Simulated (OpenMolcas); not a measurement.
**MP2/pcseg-1 run of C6H5Cl (chlorobenzene)**

What is the energy change on altering one bond length of C6H5Cl (chlorobenzene) at MP2/pcseg-1? 

The calculation is run with OpenMolcas 26.06.

### Step 1. Starting point

C6H5Cl has 12 atoms, charge 0, and is taken as a singlet. As SMILES, `Clc1ccccc1`. The shape is that of a GFN2-xTB optimisation.

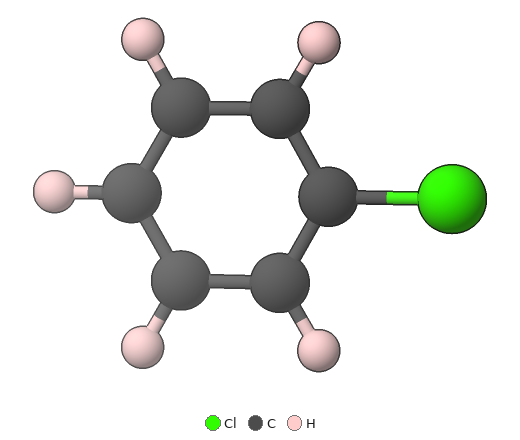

The structure, seen from a chosen angle (chlorine green, carbon dark grey, hydrogen pink).

### Step 2. The energy at MP2/pcseg-1

The input, job.inp:

```
&GATEWAY
 BasLib=$CurrDir
 Coord
 12
 bohr
 Cl    -0.18723406    -5.73775653    -0.53798613
 C     -0.08157948    -2.48111592    -0.23281426
 C     -1.65728981    -1.29707022     1.48950103
 C     -1.56242556     1.30644326     1.72377038
 C      0.08823131     2.70676811     0.25350676
 C      1.65426625     1.49983783    -1.46090947
 C      1.57880949    -1.10229615    -1.71473749
 H     -2.93801390    -2.40010336     2.62911927
 H     -2.78659014     2.24098842     3.06262244
 H      0.15473078     4.73680640     0.44325416
 H      2.94464684     2.58486188    -2.60988185
 H      2.79242940    -2.05736373    -3.04546373
 Basis=pcseg-1
 Group=NoSym

&SEWARD

&SCF
 PrOrbitals=0

&MBPT2
 Frozen=11
```

The basis set pcseg-1 is read from a file made from the Basis Set Exchange's data (not shown).

Run with:

```console
$ export MOLCAS_MEM=1860
$ pymolcas job.inp > job.log
```

Standard output:

```text
--- Start Module: gateway ---
[...]
--- Stop Module: gateway /rc=_RC_ALL_IS_WELL_ ---
[...]
      Basis functions          127
[...]
--- Start Module: scf ---
[...]
       Convergence after  12 Iterations
[...]
::    Total SCF energy                               -689.5200248965
[...]
      Total spin, S                                     0.0000000000
[...]
      Total electronic charge=   58.000000
      Total            charge=   -0.000000
[...]
      Dipole Moment (debye):
      Origin of the operator (angstrom)=   -0.0290   -0.8878   -0.0833
                   X=  6.6249E-02               Y=  2.0135E+00               Z=  1.8942E-01           Total=  2.0235E+00
      Quadrupole Moment (debye*angstrom):
[...]
--- Stop Module: scf /rc=_RC_ALL_IS_WELL_ ---
[...]
--- Start Module: mbpt2 ---
[...]
WARNING!
Default frozen orbitals as non valence orbitals is overwritten by user input.
Default values:  11
[...]
       Reference weight ( Cref**2 )         =        0.74633
::    Total MBPT2 energy                             -690.4322257268
[...]
      Total MBPT2 calculations                           1.11      1.25
--- Stop Module: mbpt2 /rc=_RC_ALL_IS_WELL_ ---
[...]
```

Run time: 19 s. Hardware: 1 thread of Arm Neoverse V2, shared host; peak memory 0.86 GiB.

### Step 3. The distorted shape at the same level

The input, job.input:

```
&GATEWAY
BasLib=$CurrDir
Coord
12
bohr
Cl    -0.30864708    -5.64221009    -0.40485681
C     -0.20299249    -2.38556947    -0.09968494
C     -1.77870283    -1.20152377     1.62263034
C     -1.68383857     1.40198970     1.85689969
C     -0.03318170     2.80231455     0.38663608
C      1.53285324     1.59538427    -1.32778016
C      1.45739647    -1.00674970    -1.58160817
H     -3.05942691    -2.30455691     2.76224858
H     -2.90800316     2.33653486     3.19575175
H      0.03331776     4.83235284     0.57638348
H      2.82323382     2.68040832    -2.47675254
H      2.79242940    -2.05736373    -3.04546373
Basis=pcseg-1
Group=NoSym
&SEWARD
&SCF
PrOrbitals=0
&MBPT2
Frozen=11
```

The basis set pcseg-1 is read from a file made from the Basis Set Exchange's data (not shown).

Run with:

```console
$ export MOLCAS_MEM=1860
$ pymolcas job.input > job.log
```

Standard output:

```text
--- Start Module: gateway ---
[...]
--- Stop Module: gateway /rc=_RC_ALL_IS_WELL_ ---
[...]
      Basis functions          127
[...]
--- Start Module: scf ---
[...]
       Convergence after  12 Iterations
[...]
::    Total SCF energy                               -689.5127275536
[...]
      Total spin, S                                     0.0000000000
[...]
      Total electronic charge=   58.000000
      Total            charge=   -0.000000
[...]
      Dipole Moment (debye):
      Origin of the operator (angstrom)=   -0.0927   -0.8377   -0.0135
                   X=  5.1834E-02               Y=  2.0261E+00               Z=  2.0541E-01           Total=  2.0371E+00
      Quadrupole Moment (debye*angstrom):
[...]
--- Stop Module: scf /rc=_RC_ALL_IS_WELL_ ---
[...]
--- Start Module: mbpt2 ---
[...]
WARNING!
Default frozen orbitals as non valence orbitals is overwritten by user input.
Default values:  11
[...]
       Reference weight ( Cref**2 )         =        0.74511
::    Total MBPT2 energy                             -690.4266280844
[...]
      Total MBPT2 calculations                           1.14      1.25
--- Stop Module: mbpt2 /rc=_RC_ALL_IS_WELL_ ---
[...]
```

It took 19 s on 1 thread of Arm Neoverse V2, shared host; peak memory 0.86 GiB.

### Step 4. Summary of results

At MP2/pcseg-1, 11 core orbitals frozen:

| quantity | value |
| --- | --- |
| first shape: total energy | -690.43223 Eh |
| first shape: dipole moment (mean-field density) | 2.02 D |
| first shape: HOMO energy (Hartree–Fock orbitals) | -9.31 eV |
| first shape: LUMO energy (Hartree–Fock orbitals) | 3.02 eV |
| first shape: HOMO–LUMO gap (Hartree–Fock orbitals) | 12.33 eV |
| first shape: correlation energy (11 core orbitals frozen) | -912.2 mEh |
| distorted shape: total energy | -690.42663 Eh |
| distorted shape: dipole moment (mean-field density) | 2.04 D |
| distorted shape: HOMO energy (Hartree–Fock orbitals) | -9.32 eV |
| distorted shape: LUMO energy (Hartree–Fock orbitals) | 3.01 eV |
| distorted shape: HOMO–LUMO gap (Hartree–Fock orbitals) | 12.33 eV |
| distorted shape: correlation energy (11 core orbitals frozen) | -913.9 mEh |
| energy change with the C7–H12 bond stretched from 1.079 to 1.187 Å | 0.152 eV |

**Reading.** With the C7–H12 bond stretched from 1.079 to 1.187 Å the energy rises by 0.15 eV (14.7 kJ/mol). The first shape isn't relaxed at this level, so the change isn't measured from a minimum. Mulliken charges (first shape) of the mean-field density run from -0.28 on C2 to +0.13 on H8. Mulliken charges (distorted shape) of the mean-field density run from -0.26 on C2 to +0.18 on H12.
